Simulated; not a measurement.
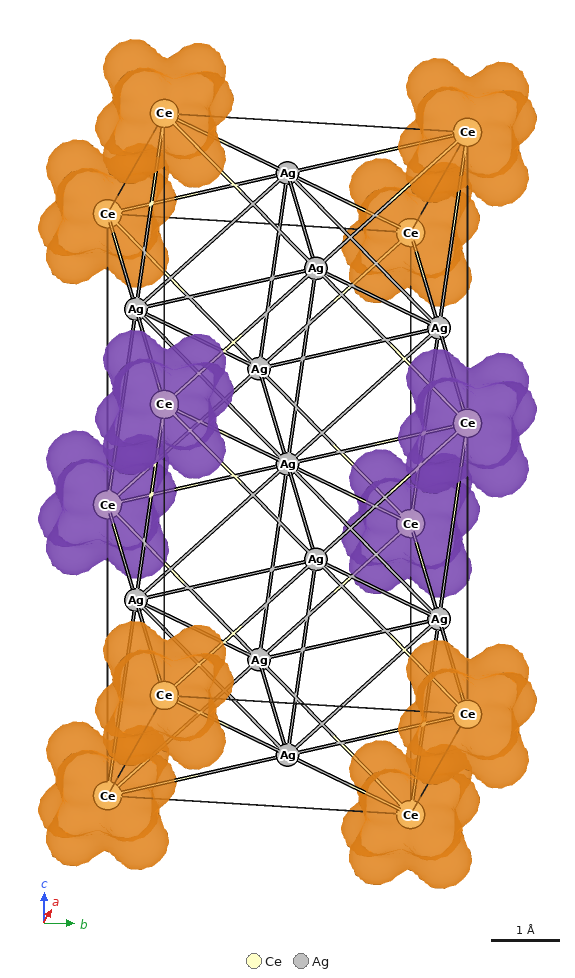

The picture shows: CeAg3. Isosurfaces of the magnetisation density (up minus down) at +0.04 (orange) and −0.04 e/Å³ (purple), seen at an oblique angle. Sticks mark near contacts.

Space group Pm-3m; started from the AuCu3 prototype, which need not be the ambient phase; the SCF solution may not be the lowest one; Hubbard U of 5 eV on Ce f only; spin-polarised.

The calculation used DFT PBE+U, scalar-relativistic, plane waves, PAW.

In a PAW calculation such maps are meaningful between the atoms, not at the nuclei.

Which atoms carry the moments, and with what signs?

The spin density sits on Ce: +1.0 μB and −1.0 μB in one cell of 8 atoms: antiferromagnetic in this solution, which needn't be the ground state, with some nearest magnetic neighbours parallel and some opposed. The cell of the calculation (8 atoms) carries 0.0 μB of net spin moment.

Cost: the PBE+U single point behind this (8 atoms in its input) needed 49 s on 2 threads of Arm Neoverse V2, with a peak memory of 1.2 GiB. The host was shared, so the time is rough. The program was a development build.
